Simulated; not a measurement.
**B2GaH2Si (charge −1): density, localisation and related maps**

```xyz
6

B    -1.6834   -2.4457    0.6785
B    -1.4286   -1.6314   -0.6353
Ga   -1.1943    0.2818   -0.9022
Si   -1.5704   -0.5654    1.3286
H    -1.8672   -3.4798    1.2685
H    -0.9537    1.6045   -1.6977
```

Geometry: PBE0-D3(BJ)/def2-SVPD.

Method: isolated molecule in a Gaussian basis; Kohn-Sham density functional theory, functional PBE0.

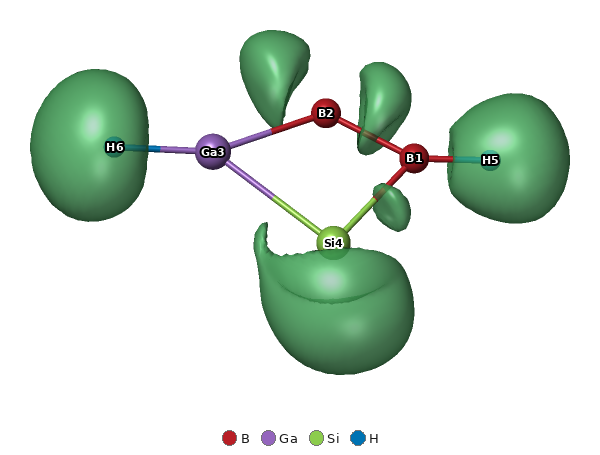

Figure 1. Isosurface of the electron localisation function at 0.85 (green), seen at a tilt. Only the valence region is drawn (cores and ρ < 0.01 e/Å³ removed).

> Identify the bonds, lone pairs and shells in this picture.

At this value the surface marks out one region between bonded B–B atoms (shared pairs), one region between bonded B–Si atoms (shared pairs), two regions around hydrogen nuclei, one lobe on B, pointing away from the bonds (lone pairs) and one lobe on Si, pointing away from the bonds (lone pairs).


B–B (1.57 Å): the ELF peaks at about 0.90 between the atoms, as expected for a covalent bond. Ga–B (1.95 Å): the ELF peaks at about 0.80 between the atoms.

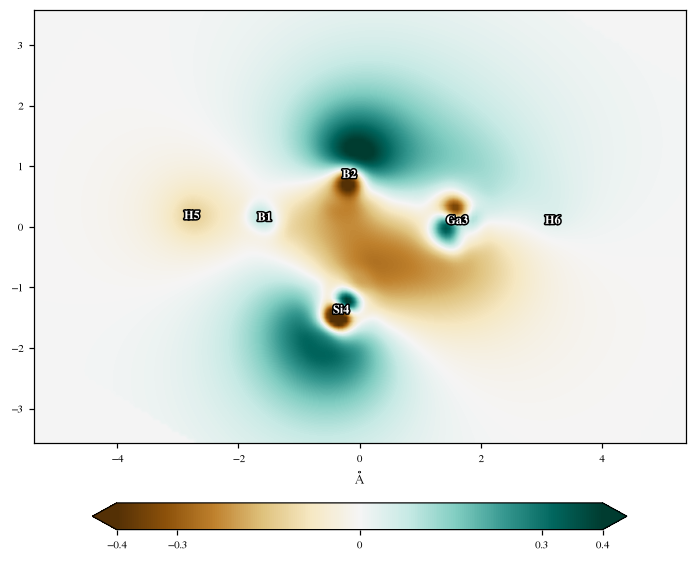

Figure 2. The HOMO on the molecular plane (values in Å⁻³ᐟ²; the overall sign is arbitrary).

> Describe this orbital and give its energy.

By Hirshfeld shares it lies mainly on Si4 (about 45 %), B2 (about 30 %) and Ga3 (about 20 %); it is symmetric in the molecular plane (an in-plane orbital: σ, lone-pair or in-plane π type). Its energy is −0.77 eV.

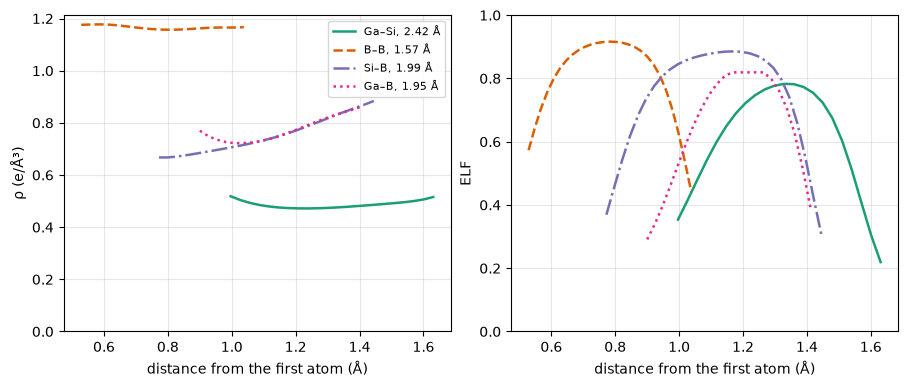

Figure 3. Total electron density and ELF along straight lines between neighbouring atoms. The curves leave out the atomic cores.

> What can be read from the curves?

Ga–Si (2.42 Å): the density is about 0.47 e/Å³ at the midpoint; the ELF peaks at about 0.80 in the valence shell of Si, 1.1 Å from its nucleus, and is about 0.70 at the midpoint.
B–B (1.57 Å): ρ at the midpoint is about 1.2 e/Å³; the ELF peaks at about 0.90 between the atoms, as expected for a covalent bond.
Si–B (1.99 Å): ρ at the midpoint is about 0.71 e/Å³; the ELF peaks at about 0.90 between the atoms (a covalent bond).
Ga–B (1.95 Å): ρ is about 0.73 e/Å³ halfway; the ELF peaks at about 0.80 between the atoms.

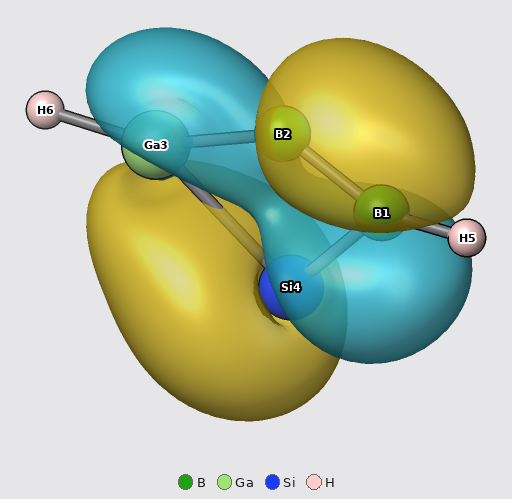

Figure 4. The HOMO−1 at ±0.08 Å⁻³ᐟ² (yellow and cyan are the two phases), seen at a tilt.

> Describe this orbital and give its energy.

Its weight (Hirshfeld) is mainly on Si4 (about 40 %), B1 (about 25 %), B2 (about 20 %) and Ga3 (about 15 %); it is symmetric in the molecular plane (an in-plane orbital: σ, lone-pair or in-plane π type). Its energy is −1.31 eV.

Time and hardware: the run behind this (6 atoms in its input) took 3.3 s (wall time) on 2 threads of Intel Xeon 6975P-C (Granite Rapids). The command was `dft run input.yaml --threads 2 --pin off --max-ram 4350MiB --events-out events.jsonl --progress --plain --runs-dir runs`. The host was shared, so the time is rough. The program was a development build.
